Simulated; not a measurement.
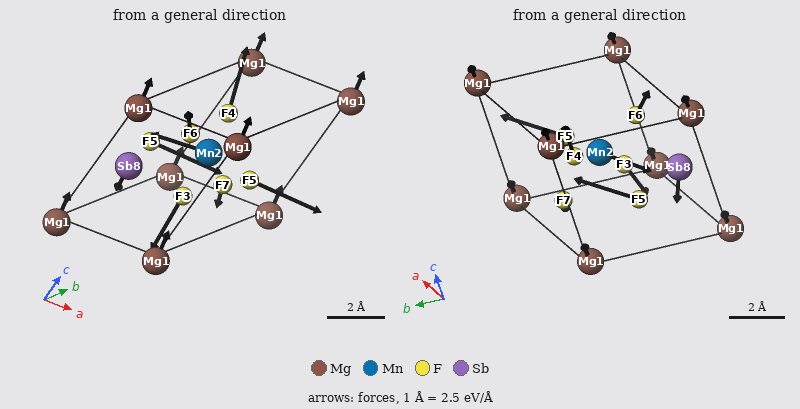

The image is a spheres-only drawing of a crystal, viewed from two general directions. The cell (the run's own, in a reduced setting) is drawn as a box. The arrows are the computed forces on the atoms.

System: MgMnSbF5. Setup: DFT, PAW plane waves, PBE+U, spin-orbit; 420 eV cutoff, k-points about 0.37 Å⁻¹ apart, Fermi-Dirac smearing of 0.1 eV, U_eff = 2.49 eV on Mn d, spinor wavefunctions.

### Do the forces show a relaxed structure?

No. The atoms still feel forces of up to about 6.2 eV/Å, far above a usual threshold of 0.01 to 0.03 eV/Å.

### List the mean force on each species.

Mean magnitudes: about Mg 1.9 eV/Å, Mn 4.3 eV/Å, Sb 2.6 eV/Å, F 4.1 eV/Å.

The picture shows a known structure type with a point defect put in, with the atoms shaken; the geometry isn't optimised. An electronic-structure calculation with the program was run on it.

Run time: the run behind this (8 atoms in its input) took 2.7 min (wall time) on 4 threads (processor not recorded). The program was a development build.
